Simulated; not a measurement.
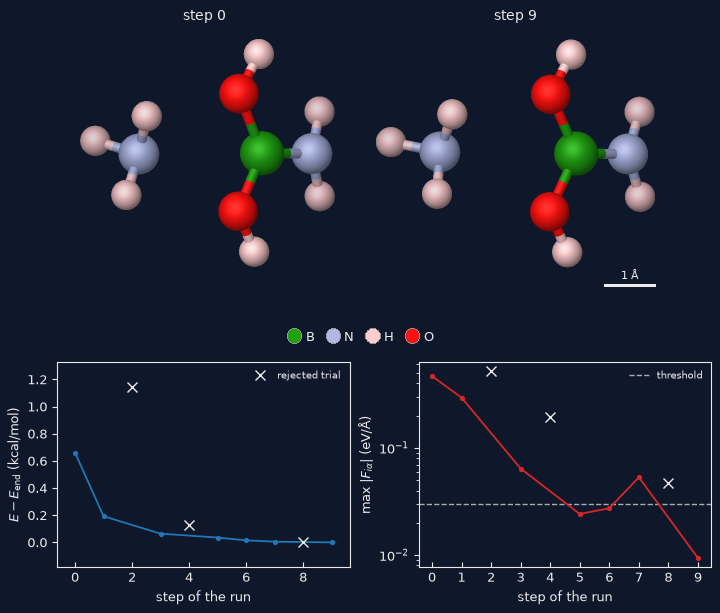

First and last geometry of a relaxation of BN$_{2}$H$_{7}$O$_{2}$, with the history of the run. The picture is a ball-and-stick view, seen face on.

The run was meant to prepare an end point of a later path (reaction) calculation, from a guessed geometry; whether the relaxed structure still is that end point isn't judged here.

Computed with RKS PBE-D4/def2-SVP. Set-up: no spin polarisation; force threshold 0.03 eV/Å; at most 50 steps.

### Read the history and describe the run.

It converged. The atom that moves furthest after the best rigid fit is an H atom (0.34 Å). Largest moves by element: H 0.34 Å, N 0.21 Å, B 0.06 Å, O 0.05 Å. Near-neighbour distances that change, for instance: H–N 1.044 → 1.032 Å, B–O 1.400 → 1.388 Å. Over 6 accepted moves (9 points after the start) the energy falls by 0.66 kcal/mol. Largest force component: 0.47 eV/Å at the start, 0.0094 eV/Å at the end. The line search rejected the trial steps at points 2, 4, 8 of the run, counted from 0. The forces were under the threshold at step 5 (counted from 0), but the run went on from there. The run took 18 s on 2 threads of Arm Neoverse V2 (shared host), peak memory 0.13 GiB.

Limits of the set-up: the start holds two separate molecules, 2.2 Å apart at their closest, whose relative position is a soft coordinate.
